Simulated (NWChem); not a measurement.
# Single-point calculation, with input and output: CuCl

- system: CuCl
- method: SVWN5/cc-pVDZ, RKS (NWChem 7.3.0)

The run did not end well.

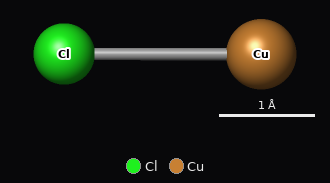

**Figure 1.** The input geometry (ball-and-stick view, seen on its broad side). Sticks mark near contacts. Bond lengths as drawn: Cl–Cu 2.08 Å.

**The input**
```
start m1
title "ClCu"
memory stack 880 mb heap 220 mb global 1100 mb

geometry units bohr noautosym nocenter noautoz
Cl   7.60522169  -2.43782229   1.25428682
Cu   7.19743769  -4.19925491  -2.22730680
bqSi     0.000000     0.000057     0.000000
bqH      1.298053     1.276359     2.103265
bqH     -0.223744    -2.772568    -0.018708
bqH     -1.074309     1.496134    -2.084557
end

basis spherical bse
Cl library cc-pVDZ
Cu library cc-pVDZ
bqSi library Si cc-pVDZ
bqH library H cc-pVDZ
end

dft
xc slater vwn_5
mult 1
grid fine
convergence energy 1e-08
iterations 100
mulliken
print low
end

task dft energy
```

Launched with:
```bash
nwchem m1.nw > m1.out
```

**What the program printed**
```
Northwest Computational Chemistry Package (NWChem) 7.3.0
             --------------------------------------------------------

           Job information
           ---------------

    nwchem branch   = 7.3.0
    use scalapack   = T
    input           = m1.nw
    prefix          = m1.
    data base       = ./m1.db
    status          = startup
    nproc           =        1

           Memory information
           ------------------

    heap     =     28835840 doubles =      220.0 Mbytes
    stack    =    115343357 doubles =      880.0 Mbytes
    global   =    144179200 doubles =     1100.0 Mbytes (distinct from heap & stack)
    total    =    288358397 doubles =     2200.0 Mbytes
    verify   = yes
    hardfail = no

           Directory information
           ---------------------

  0 permanent = .
  0 scratch   = .

                                NWChem Input Module
                                -------------------

                                       ClCu
                                       ----

                             Geometry "geometry" -> ""
                             -------------------------

 Output coordinates in a.u. (scale by  1.000000000 to convert to a.u.)

  No.       Tag          Charge          X              Y              Z
 ---- ---------------- ---------- -------------- -------------- --------------
    1 Cl                  17.0000     7.60522169    -2.43782229     1.25428682
    2 Cu                  29.0000     7.19743769    -4.19925491    -2.22730680
    3 bqSi                 0.0000     0.00000000     0.00005700     0.00000000
    4 bqH                  0.0000     1.29805300     1.27635900     2.10326500
    5 bqH                  0.0000    -0.22374400    -2.77256800    -0.01870800
    6 bqH                  0.0000    -1.07430900     1.49613400    -2.08455700

      Atomic Mass
      -----------

      Cl                34.968850
      Cu                62.929800

 Effective nuclear repulsion energy (a.u.)     125.6670983794

            Nuclear Dipole moment (a.u.)
            ----------------------------
        X                 Y               Z
 ---------------- ---------------- ----------------
   338.0144617400  -163.2213713200   -43.2690212600

            XYZ format geometry
            -------------------
     6
 geometry
 Cl                    4.02451029    -1.29004009     0.66374005
 Cu                    3.80872028    -2.22215016    -1.17864009
 bqSi                  0.00000000     0.00003016     0.00000000
 bqH                   0.68690012     0.67542014     1.11299999
 bqH                  -0.11840023    -1.46717991    -0.00989985
 bqH                  -0.56849988     0.79172007    -1.10310014

 ==============================================================================
                                internuclear distances
 ------------------------------------------------------------------------------
       center one      |      center two      | atomic units |       a.u.
 ------------------------------------------------------------------------------
    2 Cu               |   1 Cl               |     3.92306  |     3.92306
    4 bqH              |   3 bqSi             |     2.78166  |     2.78166
    5 bqH              |   3 bqSi             |     2.78170  |     2.78170
    5 bqH              |   4 bqH              |     4.81793  |     4.81793
    6 bqH              |   3 bqSi             |     2.78168  |     2.78168
    6 bqH              |   4 bqH              |     4.81812  |     4.81812
    6 bqH              |   5 bqH              |     4.81799  |     4.81799
 ------------------------------------------------------------------------------
                         number of included internuclear distances:          7
 ==============================================================================

 ==============================================================================
                                 internuclear angles
 ------------------------------------------------------------------------------
        center 1       |       center 2       |       center 3       |  degrees
 ------------------------------------------------------------------------------
    4 bqH              |   3 bqSi             |   5 bqH              |   120.00
    4 bqH              |   3 bqSi             |   6 bqH              |   120.01
    5 bqH              |   3 bqSi             |   6 bqH              |   120.00
    4 bqH              |   3 bqSi             |   5 bqH              |   120.00
    4 bqH              |   3 bqSi             |   6 bqH              |   120.01
    4 bqH              |   5 bqH              |   6 bqH              |    60.00
    5 bqH              |   3 bqSi             |   4 bqH              |   120.00
    5 bqH              |   3 bqSi             |   6 bqH              |   120.00
    4 bqH              |   5 bqH              |   6 bqH              |    60.00
    6 bqH              |   3 bqSi             |   4 bqH              |   120.01
    6 bqH              |   3 bqSi             |   5 bqH              |   120.00
    6 bqH              |   5 bqH              |   4 bqH              |    60.00
 ------------------------------------------------------------------------------
                            number of included internuclear angles:         12
 ==============================================================================

                      Basis "ao basis" -> "" (spherical)
                      -----
  [basis functions not shown]

 Summary of "ao basis" -> "" (spherical)
 ------------------------------------------------------------------------------
       Tag                 Description            Shells   Functions and Types
 ---------------- ------------------------------  ------  ---------------------
 Cl                         cc-pVDZ                  8       18   4s3p1d
 Cu                         cc-pVDZ                 15       43   6s5p3d1f
 bqSi                       cc-pVDZ                  8       18   4s3p1d
 bqH                        cc-pVDZ                  3        5   2s1p

                                 NWChem DFT Module
                                 -----------------

                                       ClCu

  Caching 1-el integrals
   Time after variat. SCF:     50.3

     ---------------------------------------------
      Total Density - Mulliken Population Analysis
     ---------------------------------------------

    Atom       Charge   Shell Charges
 -----------   ------   -------------------------------------------------------
    1 Cl  17    17.43   2.00  2.01  0.95  0.97  6.00  3.13  2.36  0.01
    2 Cu  29    28.57   2.00  2.00  2.00  0.04  0.39  0.02  6.00  6.00  0.04  0.05  0.02  9.68  0.01  0.31  0.00
    3 X    0     0.00  -0.00 -0.00 -0.00  0.00 -0.00 -0.00  0.00  0.00
    4 X    0     0.00  -0.00  0.00  0.00
    5 X    0     0.00  -0.00  0.00 -0.00
    6 X    0     0.00  -0.00  0.00 -0.00
   Time prior to 1st pass:     50.3

           Memory utilization after 1st SCF pass:
           Heap Space remaining (MW):        0.00                 500
          Stack Space remaining (MW):      115.34           115342684

   convergence    iter        energy       DeltaE   RMS-Dens  Diis-err    time
 ---------------- ----- ----------------- --------- --------- ---------  ------
 d= 0,ls=0.0,diis     1  -2096.3788356038 -2.22D+03  5.66D-02  2.93D+00   108.0
 d= 0,ls=0.5,diis     2  -2078.0180072419  1.84D+01  1.81D-02  2.03D+02   166.5
```

**What the run reported**

- outcome: stopped at the time limit
- hardware: 1 thread of Intel Xeon @ 2.50GHz (Skylake/Cascade Lake), 16 GiB of memory available, shared host
- wall time: 3 min
- peak memory: 0.16 GiB

**Diagnosis**

The run was cut off by its time limit, so the output is incomplete.
